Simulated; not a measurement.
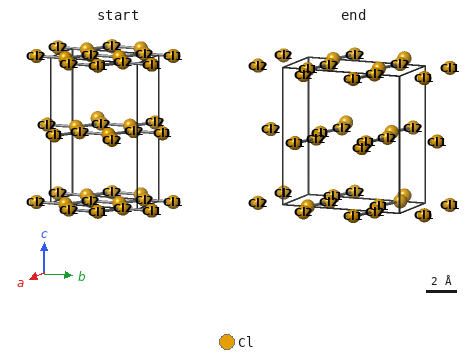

The structure of solid Cl (built on the C_69 type) (coarse preliminary run) before (left) and after (right) a relaxation, at one scale.

Style: ball-and-stick. Shown: the conventional cell (4 times the calculation's cell), slightly off an axis. Lengths and directions refer to the drawn axes.

Case: C type (Fmmm, No. 69).

These are results of an electronic-structure code, DFT PBE, scalar-relativistic, plane waves, PAW, not measurements.

The input:
```yaml
crystal:
  lattice:
    - [0.0, 3.2293368164, 5.0831310114]
    - [1.8644220077, 0.0, 5.0831310114]
    - [1.8644220077, 3.2293368164, 0.0]
  atoms:
    - { symbol: Cl, position: [0.16667, 0.83333, 0.16667] }
    - { symbol: Cl, position: [0.83333, 0.16667, 0.83333] }
basis:
  ecutwfc: 420
kpoints:
  mp_grid: { grid: [6, 6, 6] }
hamiltonian:
  xc: pbe
scf:
  occupations: { method: gaussian, width: 0.1 }
  lower_state_search: "off"
output:
  forces: true
  stress: true
  eigenvalues: true
relax:
  adjacent_minimum: "off"
  f_tol: 0.04
  max_steps: 70
  cell: { stress_tol: 0.4 }
```

### Summarise the run.

The run was cut off at its time limit before the relaxation converged, so the last structure is only a point on the way. The largest moves relative to the cell, 0.40 Å, are those of Cl1 and Cl2. Cl2 goes along −b. The drawn cell changes as follows: a 3.729 → 4.420 Å (+18.5 %), b 6.459 → 8.714 Å (+34.9 %), c 10.166 → 9.554 Å (−6.0 %); the volume changes by +50.3 %. Some distances before and after: Cl1–Cl2 2.153 → 3.715 Å, Cl1–Cl2 (another image) 2.153 → 2.302 Å. Bonds break: Cl1–Cl2 (2.15 → 3.71 Å). Bond angles that change, for instance: Cl2–Cl1–Cl2 120.0° → 147.6°. The space group stays Fmmm (No. 69). After 15 accepted moves (16 points after the start) the energy has fallen by 1383 meV per atom. Largest force component: 0.00052 eV/Å at the start, 0.00031 eV/Å at the end. The pressure goes from 21.74 to 0.00 GPa. At 1 point the geometry stayed and the basis and grid were re-selected for the new cell (energy shift of 8.1 meV per atom at most each time).

Timing: the PBE cell relaxation behind this (2 atoms in its input) was stopped at its time limit after 1.7 min of wall time on one thread (processor not recorded). The program was a development build.
